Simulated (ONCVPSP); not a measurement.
Pseudopotential generation, with input and output: I

- system: iodine (I, Z = 53), core [Ar] 3d10, reference valence 4s2 4p6 4d10 5s2 5p5, valence charge 25.
- method: ONCV potential, PBE, scalar-relativistic, made with ONCVPSP 4.0.1

**Summary**

- outcome: generated
- cutoffs needed: 63 Ha and 80 Ha (the cutoffs at which the residual kinetic energy of the hardest occupied pseudo-wave falls to 1 and 0.1 mHa per electron)
- ghost test: no bound ghost flagged; no localised positive-energy state flagged (flags above 300 eV left out)
- largest excitation error: -14 meV (all-electron minus pseudo) for 4s2 4p6 4d10 5s2 5p2, out of 4 test configurations
- rms error of d²Exc/dni dnj: 1.92 mHa without and 0.69 mHa with the model core
- range over which the phases arctan(r R′/R) at the test radius agree within 0.05 rad (a looser test near the poles than one of phase shifts): s: over the whole range computed; p: over the whole range computed; d: over the whole range computed; f: not judged, local potential alone
- hardware: 1 CPU thread, shared host
- wall time: 11 s

**Input**
```
# ATOM AND REFERENCE CONFIGURATION
# atsym  z   nc   nv     iexc    psfile
  I 53.00    6    5        4      upf
#
#   n    l    f
    1    0    2.00
    2    0    2.00
    2    1    6.00
    3    0    2.00
    3    1    6.00
    3    2   10.00
    4    0    2.00
    4    1    6.00
    4    2   10.00
    5    0    2.00
    5    1    5.00
#
# PSEUDOPOTENTIAL AND OPTIMIZATION
# lmax
    2
#
#   l,   rc,      ep,       ncon, nbas, qcut
    0    1.25    0.00    4    8   12.20
    1    1.25    0.00    3    6   17.60
    2    1.05    0.00    4    8   17.80
#
# LOCAL POTENTIAL
# lloc, lpopt,  rc(5),   dvloc0
    2    5    1.05    0.00
#
# VANDERBILT-KLEINMAN-BYLANDER PROJECTORs
# l, nproj, debl
    0    2    2.30
    1    2    1.20
    2    0    2.50
#
# MODEL CORE CHARGE
# icmod, fcfact, rcfact
    2    0.25    1.00
#
# LOG DERIVATIVE ANALYSIS
# epsh1, epsh2, depsh
   -8.00    5.00    0.04
#
# OUTPUT GRID
# rlmax, drl
    6.00    0.01
#
# TEST CONFIGURATIONS
# ncnf
    4
# nvcnf
#   n    l    f
    5
    4    0    2.00
    4    1    6.00
    4    2   10.00
    5    0    2.00
    5    1    4.00
#
    5
    4    0    2.00
    4    1    6.00
    4    2   10.00
    5    0    2.00
    5    1    3.00
#
    5
    4    0    2.00
    4    1    6.00
    4    2   10.00
    5    0    2.00
    5    1    2.00
#
    5
    4    0    2.00
    4    1    6.00
    4    2   10.00
    5    0    1.00
    5    1    5.00
#
```

Launched with:
```bash
oncvpsp.x < I.dat > I.out
```

**Log (extracts)**
```
ONCVPSP  (Optimized Norm-Conservinng Vanderbilt PSeudopotential)
scalar-relativistic version 4.0.1

#   n    l    f        energy (Ha)
    1    0    2.00    -1.2121791E+03
    2    0    2.00    -1.8728461E+02
    2    1    6.00    -1.6808982E+02
    3    0    2.00    -3.7799889E+01
    3    1    6.00    -3.1580509E+01
    3    2   10.00    -2.2268858E+01
    4    0    2.00    -6.6367360E+00
    4    1    6.00    -4.6880850E+00
    4    2   10.00    -1.8477097E+00
    5    0    2.00    -6.3971309E-01
    5    1    5.00    -2.6040395E-01

Reference configufation results
  iterations    24
  all-electron total energy (Ha)   -7.11639687D+03

Begin loop to  construct optimized pseudo wave functions
and semi-local pseudopoentials for all angular momenta

Calculating optimized projector #   1

 for l=   0

    Fraction of norm inside rc  0.966297
    Optimizing pswf for qcut=  12.20 a_B^-1,  ecut=  74.46 Ha
    Residual kinetic energy error=  7.78D-08 Ha

    Energy error per electron        Cutoff
         Ha          eV             Ha
         0.01000     0.27211       37.79
         0.00100     0.02721       47.46
         0.00010     0.00272       55.48
         0.00001     0.00027       61.88

Calculating optimized projector #   2

 for l=   0

    Fraction of norm inside rc  0.111312
    Optimizing pswf for qcut=  12.20 a_B^-1,  ecut=  74.46 Ha
    Residual kinetic energy error=  1.29D-07 Ha

    Energy error per electron        Cutoff
         Ha          eV             Ha
         0.01000     0.27211       35.13
         0.00100     0.02721       46.67
         0.00010     0.00272       55.94
         0.00001     0.00027       63.25

Calculating optimized projector #   1

 for l=   1

    Fraction of norm inside rc  0.937581
    Optimizing pswf for qcut=  17.59 a_B^-1,  ecut= 154.63 Ha
    Residual kinetic energy error=  1.06D-10 Ha

    Energy error per electron        Cutoff
         Ha          eV             Ha
         0.01000     0.27211       35.54
         0.00100     0.02721       52.75
         0.00010     0.00272       63.07
         0.00001     0.00027       70.83

Calculating optimized projector #   2

 for l=   1

    Fraction of norm inside rc  0.054471
    Optimizing pswf for qcut=  17.59 a_B^-1,  ecut= 154.63 Ha
    Residual kinetic energy error=  1.70D-10 Ha

    Energy error per electron        Cutoff
         Ha          eV             Ha
         0.01000     0.27211       19.24
         0.00100     0.02721       46.95
         0.00010     0.00272       62.50
         0.00001     0.00027       73.93

Calculating optimized projector #   1

 for l=   2

    Fraction of norm inside rc  0.689912
    Optimizing pswf for qcut=  17.82 a_B^-1,  ecut= 158.69 Ha
    Residual kinetic energy error=  2.46D-08 Ha

    Energy error per electron        Cutoff
         Ha          eV             Ha
         0.01000     0.27211       48.28
         0.00100     0.02721       63.36
         0.00010     0.00272       79.90
         0.00001     0.00027       97.42

Construct Vanderbilt / Kleinmman-Bylander projectors

B matrix Hermiticity error, ll=   0
   1   2    1.5405E-03

  Orthonormal projector coefficients  2.1012E+01  2.5097E+00

B matrix Hermiticity error, ll=   1
   1   2    8.1980E-04

  Orthonormal projector coefficients  1.2361E+01  1.8288E+00

Model core correction analysis
  based on d2Exc/dn_idn_j

d2excae - all-electron derivatives

   -3.723195D-02   -3.432348D-02   -2.767557D-02   -3.248256D-03
   -1.914531D-03
   -3.432358D-02   -3.269597D-02   -2.760402D-02   -3.672836D-03
   -1.972173D-03
   -2.767572D-02   -2.760410D-02   -2.607376D-02   -6.343777D-03
   -3.166504D-03
   -3.248217D-03   -3.672740D-03   -6.343568D-03   -2.411258D-02
   -1.946481D-02
   -1.914546D-03   -1.972163D-03   -3.166443D-03   -1.946472D-02
   -2.014097D-02

d2excps - pseudofunction derivatives with no core correction

   -4.265266D-02   -3.792019D-02   -3.002510D-02   -4.181339D-03
   -2.363570D-03
   -3.792043D-02   -3.554732D-02   -2.996992D-02   -4.267527D-03
   -2.293717D-03
   -3.002539D-02   -2.997001D-02   -2.790816D-02   -6.660587D-03
   -3.382363D-03
   -4.181234D-03   -4.267452D-03   -6.660383D-03   -2.423144D-02
   -1.952064D-02
   -2.363617D-03   -2.293717D-03   -3.382306D-03   -1.952055D-02
   -2.017026D-02

rms 2nd derivative error    1.922115E-03

amplitude prefactor, scale prefactor
   10.4640    1.1727

d2excps - pseudofunction derivatives with core correction

   -3.475552D-02   -3.311515D-02   -2.773454D-02   -3.031585D-03
   -1.840067D-03
   -3.311518D-02   -3.249280D-02   -2.845195D-02   -3.537835D-03
   -1.947890D-03
   -2.773462D-02   -2.845201D-02   -2.713520D-02   -6.284860D-03
   -3.197195D-03
   -3.031535D-03   -3.537737D-03   -6.284652D-03   -2.407567D-02
   -1.944799D-02
   -1.840074D-03   -1.947878D-03   -3.197136D-03   -1.944790D-02
   -2.013510D-02

rms 2nd derivative error    6.875834E-04

Pseudoatom total energy -298.074202

Diagnostic tests using Vanderbilt-Kleinman-Bylander pseudopotentials
  1 or more projectors used as specified by nproj input data

   l    rcore       rmatch      e in        delta e   norm test  slope test

   0   1.2528876   1.2909280  -6.6367360   0.0000183   1.0003457   1.0003171
   0   1.2528876   1.2909280  -0.6397131   0.0000203   1.0000801   1.0000581

   1   1.2528876   1.2909280  -4.6880850   0.0000085   1.0002882   1.0002918
   1   1.2528876   1.2909280  -0.2604040   0.0000240   1.0001052   1.0000790

   2   1.0533451   1.0853269  -1.8477097  -0.0000318   0.9999959   1.0000381

 Testing for bound ghosts
   n   l    E NL Schr. Eq   E Basis Diag.   E Cutoff

   1   0       -6.636718       -6.636718    168.85
   2   0       -0.639693       -0.600445    168.85

   2   1       -4.688076       -4.688072     99.76
   3   1       -0.260380       -0.149445     99.76

 Testing for highly-localized positive-energy ghosts
       l    <radius>/rc     E Basis Diag.   E Cutoff

       0        0.992454       15.486440    168.85  WARNING - GHOST(+)

Test configuration 0

   n   l     f        eae           eps        diff
   1   0  2.0000-1212.17912322
   2   0  2.0000 -187.28460533
   2   1  6.0000 -168.08982013
   3   0  2.0000  -37.79988861
   3   1  6.0000  -31.58050856
   3   2 10.0000  -22.26885795
   4   0  2.0000   -6.63673599   -6.63671766    1.83D-05
   4   1  6.0000   -4.68808496   -4.68807642    8.54D-06
   4   2 10.0000   -1.84770970   -1.84774153   -3.18D-05
   5   0  2.0000   -0.63971309   -0.63969281    2.03D-05
   5   1  5.0000   -0.26040395   -0.26038000    2.40D-05

    Total energies and differences
      AE_ref= -7.11639687D+03  AE_tst= -7.11639687D+03  dif=  0.00D+00
      PS_ref= -2.98074202D+02  PS_tst= -2.98074202D+02  dif= -5.68D-14
      PSP excitation error=  5.68D-14

Test configuration 1

   n   l     f        eae           eps        diff
   1   0  2.0000-1212.53510118
   2   0  2.0000 -187.63889398
   2   1  6.0000 -168.44431142
   3   0  2.0000  -38.15327342
   3   1  6.0000  -31.93391085
   3   2 10.0000  -22.62227744
   4   0  2.0000   -6.98832530   -6.98838407   -5.88D-05
   4   1  6.0000   -5.03946913   -5.03947273   -3.60D-06
   4   2 10.0000   -2.19812760   -2.19813003   -2.43D-06
   5   0  2.0000   -0.96468162   -0.96465970    2.19D-05
   5   1  4.0000   -0.56407253   -0.56403980    3.27D-05

    Total energies and differences
      AE_ref= -7.11639687D+03  AE_tst= -7.11598780D+03  dif=  4.09D-01
      PS_ref= -2.98074202D+02  PS_tst= -2.97665050D+02  dif=  4.09D-01
      PSP excitation error= -8.47D-05

Test configuration 2

   n   l     f        eae           eps        diff
   1   0  2.0000-1212.94163381
   2   0  2.0000 -188.04228087
   2   1  6.0000 -168.84806038
   3   0  2.0000  -38.55495309
   3   1  6.0000  -32.33562081
   3   2 10.0000  -23.02402976
   4   0  2.0000   -7.38650069   -7.38673503   -2.34D-04
   4   1  6.0000   -5.43720523   -5.43724882   -4.36D-05
   4   2 10.0000   -2.59398567   -2.59394006    4.56D-05
   5   0  2.0000   -1.32312434   -1.32311236    1.20D-05
   5   1  3.0000   -0.89966770   -0.89962980    3.79D-05

    Total energies and differences
      AE_ref= -7.11639687D+03  AE_tst= -7.11525846D+03  dif=  1.14D+00
      PS_ref= -2.98074202D+02  PS_tst= -2.96935538D+02  dif=  1.14D+00
      PSP excitation error= -2.51D-04

Test configuration 3

   n   l     f        eae           eps        diff
   1   0  2.0000-1213.39139915
   2   0  2.0000 -188.48727061
   2   1  6.0000 -169.29358926
   3   0  2.0000  -38.99731861
   3   1  6.0000  -32.77803069
   3   2 10.0000  -23.46651357
   4   0  2.0000   -7.82340321   -7.82392812   -5.25D-04
   4   1  6.0000   -5.87338758   -5.87350477   -1.17D-04
   4   2 10.0000   -3.02725608   -3.02714228    1.14D-04
   5   0  2.0000   -1.70752607   -1.70754088   -1.48D-05
   5   1  2.0000   -1.26029889   -1.26026234    3.65D-05

    Total energies and differences
      AE_ref= -7.11639687D+03  AE_tst= -7.11418064D+03  dif=  2.22D+00
      PS_ref= -2.98074202D+02  PS_tst= -2.95857464D+02  dif=  2.22D+00
      PSP excitation error= -5.11D-04

Test configuration 4

   n   l     f        eae           eps        diff
   1   0  2.0000-1212.58739042
   2   0  2.0000 -187.69053585
   2   1  6.0000 -168.49571052
   3   0  2.0000  -38.20567518
   3   1  6.0000  -31.98627095
   3   2 10.0000  -22.67461437
   4   0  2.0000   -7.03974254   -7.04019893   -4.56D-04
   4   1  6.0000   -5.09041391   -5.09058854   -1.75D-04
   4   2 10.0000   -2.24700566   -2.24700613   -4.65D-07
   5   0  1.0000   -0.99220451   -0.99222285   -1.83D-05
   5   1  5.0000   -0.58580080   -0.58577864    2.22D-05

    Total energies and differences
      AE_ref= -7.11639687D+03  AE_tst= -7.11558430D+03  dif=  8.13D-01
      PS_ref= -2.98074202D+02  PS_tst= -2.97261493D+02  dif=  8.13D-01
      PSP excitation error= -1.34D-04
```

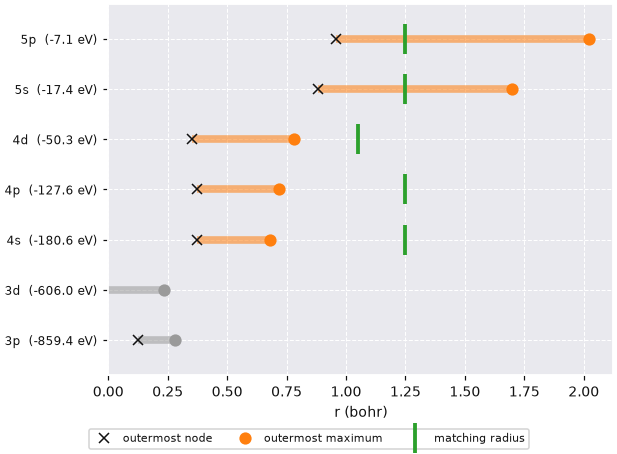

*Outer shells of the all-electron reference atom: each bar runs from the outermost node (or the nucleus) to the outermost maximum of u(r); the tick is the radius chosen for the pseudo-wave. Shells without a tick have no pseudo-wave of their own. Levels, nodes and maxima are from ld1.x, scalar-relativistic.*

- Radii against the shells: 4s: 1.25 bohr, outside the maximum; 4p: 1.25 bohr, outside the maximum; 4d: 1.05 bohr, outside the maximum; 5s: 1.25 bohr, between node and maximum; 5p: 1.25 bohr, between node and maximum.

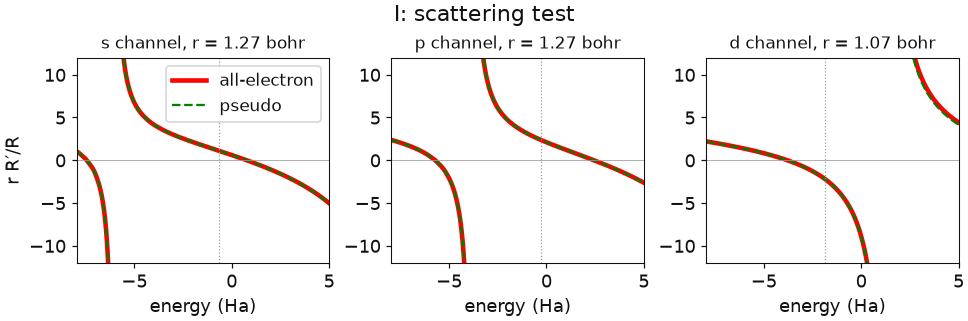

*Logarithmic derivatives r R′/R at the test radius against energy, all-electron atom (solid) and pseudo-atom (dashed). Here R(r) is the radial function. The dotted line marks the reference energy of the channel. Not drawn: f: not judged.*

- Zeros of the logarithmic derivative: s: all-electron -7.4 and 0.8 Ha, pseudo -7.4 and 0.8 Ha; p: all-electron -5.7 and 2.4 Ha, pseudo -5.7 and 2.4 Ha; d: all-electron -3.8 Ha, pseudo -3.8 Ha.
- Poles, where the radial function vanishes at the test radius: s: all-electron at -6.0 Ha, pseudo at -6.0 Ha; p: all-electron at -3.8 Ha, pseudo at -3.8 Ha; d: all-electron at 1.4 Ha, pseudo at 1.3 Ha.

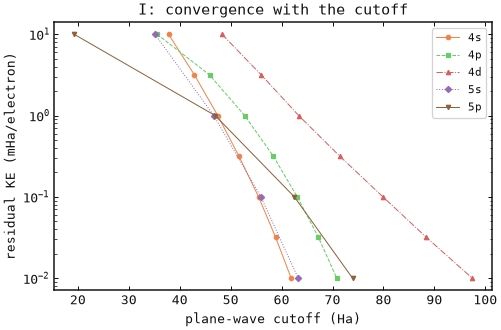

*Residual kinetic energy of the pseudo-waves (the first of each channel, and further valence shells) beyond the plane-wave cutoff, as the generator prints it.*

- Cutoffs for 1 mHa per electron: 4d: 63 Ha; 4p: 53 Ha; 4s: 47 Ha; 5p: 47 Ha; 5s: 47 Ha.
- Cutoffs for the occupied states: 63 Ha for 1 mHa and 80 Ha for 0.1 mHa per electron. The first is set by 4d.
- Hardest wave at 1 mHa per electron: 4d, with rc = 1.05 bohr and qcut = 17.8 1/bohr. The optimisation minimises, but can't always remove, the kinetic energy above qcut²/2 = 158.4 Ha, and a larger rc would as a rule soften the wave at some cost in transferability.

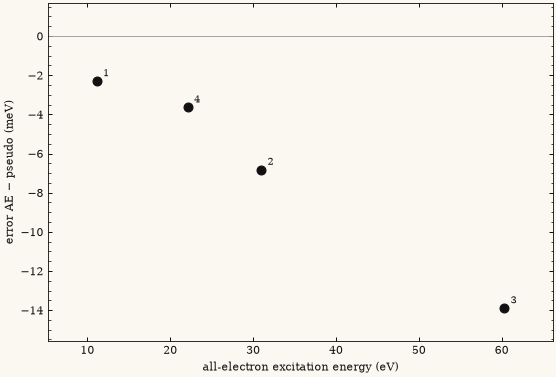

*Errors, all-electron minus pseudo, of the energies of valence configurations relative to the unpolarised reference 4s2 4p6 4d10 5s2 5p5. Points: 1 = 4s2 4p6 4d10 5s2 5p4; 2 = 4s2 4p6 4d10 5s2 5p3; 3 = 4s2 4p6 4d10 5s2 5p2; 4 = 4s2 4p6 4d10 5s1 5p5.*

- Worst configuration: 4s2 4p6 4d10 5s2 5p2 (charge +3): the error is -14 meV on an all-electron energy of +60.31 eV relative to the reference, or 0.023 %.
- Configurations within 10 meV and within 50 meV: 3 and 4 of 4.
- Errors in meV: 4s2 4p6 4d10 5s2 5p4: -2.3; 4s2 4p6 4d10 5s2 5p3: -6.8; 4s2 4p6 4d10 5s2 5p2: -14; 4s2 4p6 4d10 5s1 5p5: -3.6.
